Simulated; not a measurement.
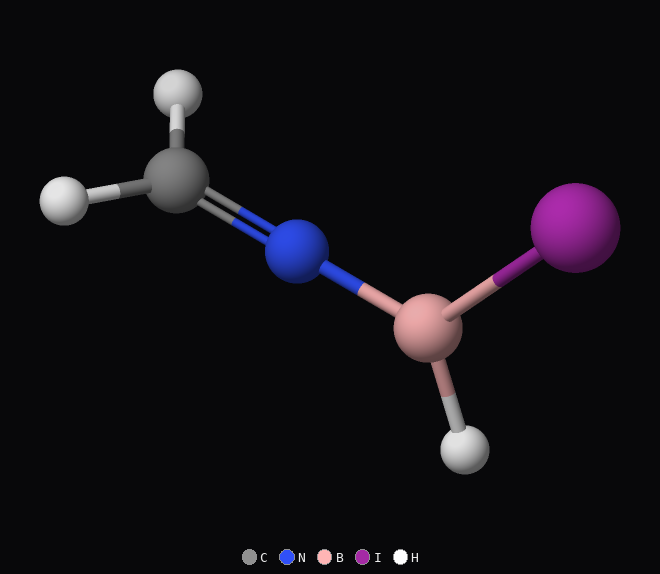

Starting geometry of the run.

The calculation was set up as follows.

```yaml
crystal:
  periodic: [false, false, false]
  atoms:
    - {symbol: C, position_ang: [-0.322376, 1.184401, 0.572457]}
    - {symbol: N, position_ang: [-0.009627, 0.159638, -0.052570]}
    - {symbol: B, position_ang: [0.328905, -0.955803, -0.725503]}
    - {symbol: I, position_ang: [0.412925, -2.828007, 0.326096]}
    - {symbol: H, position_ang: [-1.365603, 1.501422, 0.660527]}
    - {symbol: H, position_ang: [0.433523, 1.806821, 1.060091]}
    - {symbol: H, position_ang: [0.583452, -0.936573, -1.886897]}
basis:
  gaussian: {orbitals: def2-SVP}
hamiltonian: {xc: {name: r2SCAN}}
md: {timestep: 0.5 fs, n_steps: 50, ensemble: nve, temperature: 300, initial_velocities: maxwell_boltzmann, seed: 358}
```

It was started with:

```sh
dft run in.yaml --threads 2 --pin off --events-out ev --progress --plain --max-ram 4352MiB
```

Output (its end):

```
mean field -11352.36443029 eV, -417.1916979041 hartree, gradient 2.1e-5 eV, S^2 0.000000; 1 other end points of the search recorded, 0 dependent functions left out
the calculation of the forces begins
reference -11352.36443908 eV, -417.1916982274 hartree; 23, 23 occupied and 60, 60 virtual orbitals, 974 factors
md step    50: t =    25.00 fs  T =   163.3 K  F+E_penalty+E_count = -11352.36443029 eV  E_kin = 0.105571 eV  conserved = -11352.25885927 eV  (29 SCF iters)
Total energy: -11352.36443908 eV, -417.1916982274 hartree
Atom 0 at    -0.315823     1.252808     0.579334 Å, force    -1.573405    -0.361288    -1.396554 eV/Å
Atom 1 at    -0.055851     0.194112    -0.043978 Å, force     0.274255    -0.377399    -0.181331 eV/Å
Atom 2 at     0.342073    -0.920734    -0.724702 Å, force    -0.375440     0.042336     0.966092 eV/Å
Atom 3 at     0.415760    -2.842850     0.326027 Å, force    -0.008886     0.291181    -0.094360 eV/Å
Atom 4 at    -1.388080     1.653250     0.557578 Å, force     1.115245    -0.314512     0.430561 eV/Å
Atom 5 at     0.489619     1.865584     0.951988 Å, force     0.469501     0.566564     0.676487 eV/Å
Atom 6 at     0.615948    -0.948718    -1.877048 Å, force     0.098730     0.153118    -0.400895 eV/Å
Dipole moment:    -0.116080     0.717319     0.094750 e Å
```

Self-consistency was reached.

The calculation behind this (7 atoms in its input) took 2.1 min (wall time) on 2 threads of Arm Neoverse V1. The host was shared with other jobs. The program was a development build.
